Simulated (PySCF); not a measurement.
NMR shielding calculation, with input and output: C14H10FN

System: C14H10FN.
Method: GIAO HF/pcSseg-1 NMR shielding, non-relativistic, gas phase (PySCF 2.14.0).

The geometry comes from this level: PBE0-D3(BJ)/def2-SVP. Figures and captions count atoms from 1; the log counts them from 0 in places.

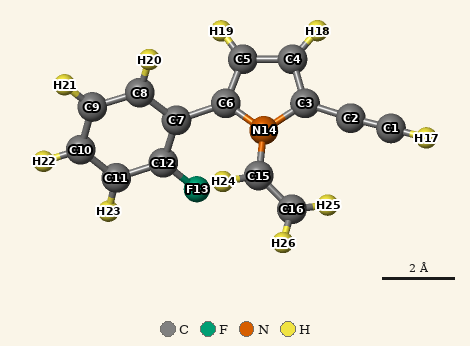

*The input geometry (ball-and-stick view, seen on its broad side; atoms are numbered from 1 in the order of the input).*

**The input**
```
{"job": {"kind": "nmr", "xc": "HF", "basis": "pcSseg-1", "pop": false}, "charge": 0, "multiplicity": 1}
C     -4.783984     0.311413    -0.373511
C     -3.631989     0.424995    -0.004031
C     -2.320351     0.608843     0.489982
C     -1.943261     1.320287     1.620800
C     -0.535957     1.308807     1.684435
C     -0.072952     0.584440     0.599081
C      1.318987     0.284338     0.250155
C      2.276960     1.309482     0.206824
C      3.615988     1.041787    -0.060901
C      4.029028    -0.268725    -0.299077
C      3.103283    -1.308540    -0.255805
C      1.774727    -1.022113     0.026039
F      0.907580    -2.029821     0.102427
N     -1.163465     0.156411    -0.133864
C     -1.051058    -0.510458    -1.363588
C     -1.970741    -1.282103    -1.942091
H     -5.798031     0.206219    -0.711103
H     -2.637452     1.792624     2.311492
H      0.094235     1.744888     2.456314
H      1.941630     2.334848     0.377225
H      4.337860     1.860330    -0.093182
H      5.076796    -0.486634    -0.517330
H      3.392666    -2.347982    -0.420423
H     -0.084524    -0.335912    -1.843136
H     -2.936706    -1.498128    -1.486932
H     -1.750449    -1.714876    -2.918829
```

The first line tells a small driver script what to run in PySCF; the rest is the geometry in Å.

**The program's output**
```
final grid: 233232 points
cycle   1  E = -689.3937629709  dE =  5.171e+00  |g| = 8.622e-01  |ddm| = 5.285e+00
cycle   2  E = -689.5803050365  dE = -1.865e-01  |g| = 4.751e-01  |ddm| = 1.318e+00
cycle   3  E = -689.6262633846  dE = -4.596e-02  |g| = 1.576e-01  |ddm| = 6.271e-01
cycle   4  E = -689.6333204215  dE = -7.057e-03  |g| = 4.353e-02  |ddm| = 2.589e-01
cycle   5  E = -689.6337922850  dE = -4.719e-04  |g| = 1.006e-02  |ddm| = 5.559e-02
cycle   6  E = -689.6338278368  dE = -3.555e-05  |g| = 3.602e-03  |ddm| = 1.730e-02
cycle   7  E = -689.6338360841  dE = -8.247e-06  |g| = 1.610e-03  |ddm| = 8.348e-03
cycle   8  E = -689.6338379167  dE = -1.833e-06  |g| = 7.341e-04  |ddm| = 3.688e-03
cycle   9  E = -689.6338383966  dE = -4.798e-07  |g| = 3.424e-04  |ddm| = 1.766e-03
cycle  10  E = -689.6338385305  dE = -1.340e-07  |g| = 1.761e-04  |ddm| = 8.863e-04
cycle  11  E = -689.6338385719  dE = -4.134e-08  |g| = 7.802e-05  |ddm| = 5.506e-04
cycle  12  E = -689.6338385797  dE = -7.853e-09  |g| = 3.916e-05  |ddm| = 2.331e-04
cycle  13  E = -689.6338385816  dE = -1.911e-09  |g| = 1.896e-05  |ddm| = 1.230e-04
cycle  14  E = -689.6338385820  dE = -3.413e-10  |g| = 8.453e-06  |ddm| = 5.168e-05
converged SCF energy = -689.6338385820

GIAO shielding tensors (ppm)
atom      isotropic    diamagn.    paramagn.     s11        s22        s33       span
  0 C       93.674     262.904    -169.230     28.186     64.579    188.257    160.071
  1 C      119.731     248.270    -128.539     14.790     18.215    326.187    311.397
  2 C       68.823     246.532    -177.709    -17.478     82.873    141.074    158.553
  3 C       60.272     259.125    -198.852    -36.294     55.244    161.867    198.161
  4 C       75.354     256.560    -181.206     -4.308     68.492    161.879    166.188
  5 C       51.248     249.790    -198.542    -32.226     52.403    133.566    165.792
  6 C       64.494     260.351    -195.857    -20.041     41.024    172.498    192.539
  7 C       48.865     249.142    -200.277    -63.267     40.223    169.639    232.906
  8 C       60.888     255.826    -194.938    -54.707     52.212    185.159    239.866
  9 C       51.321     257.300    -205.979    -66.205     37.238    182.929    249.134
 10 C       68.882     257.469    -188.588    -24.576     56.136    175.085    199.660
 11 C       24.110     240.923    -216.813    -84.380     49.034    107.675    192.055
 12 F      337.795     477.927    -140.131    271.360    327.795    414.231    142.870
 13 N       75.789     335.735    -259.946     -4.888     38.778    193.477    198.365
 14 C       51.539     252.871    -201.332    -78.411     91.425    141.603    220.014
 15 C       80.459     255.339    -174.880    -35.002    102.577    173.803    208.806
 16 H       27.481      32.073      -4.593     23.175     24.081     35.186     12.011
 17 H       24.565      31.103      -6.538     21.358     24.962     27.375      6.017
 18 H       25.332      33.378      -8.046     21.139     26.185     28.673      7.534
 19 H       23.973      32.541      -8.568     19.058     23.240     29.621     10.562
 20 H       24.283      28.306      -4.023     20.139     25.707     27.002      6.863
 21 H       24.004      27.206      -3.202     20.150     25.573     26.288      6.138
 22 H       24.248      30.048      -5.800     19.681     25.102     27.962      8.280
 23 H       25.330      32.766      -7.437     20.936     22.845     32.208     11.272
 24 H       25.253      31.732      -6.479     19.654     26.343     29.764     10.110
 25 H       26.598      29.756      -3.159     23.545     25.419     30.829      7.284
```

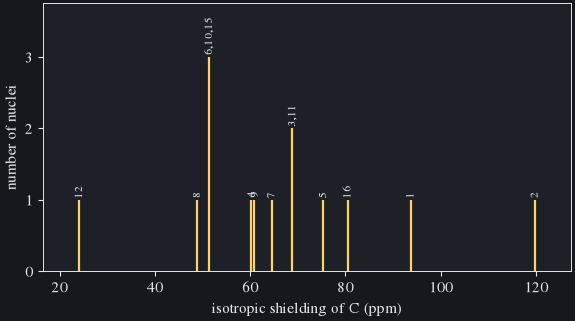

*Isotropic shieldings of the carbon nuclei in this fixed geometry, labelled by atom number; shielding grows to the right, so chemical shift grows to the left.*

The least shielded is C12 (24.1 ppm), the most shielded C2 (119.7 ppm).

**Summary**

- outcome: converged
- total energy: −689.633839 hartree
- HOMO: −7.71 eV
- LUMO: 2.18 eV
- dipole moment: 2.38 D
- isotropic shielding, C: 24.1 to 119.7 ppm
- isotropic shielding, F: 337.8 ppm
- isotropic shielding, N: 75.8 ppm
- isotropic shielding, H: 24.0 to 27.5 ppm
- hardware: 8 threads of Intel Xeon (Granite Rapids), 64 GiB of memory available, shared host
- wall time: 44 s (CPU time 97 s)
- peak memory: 5.6 GiB
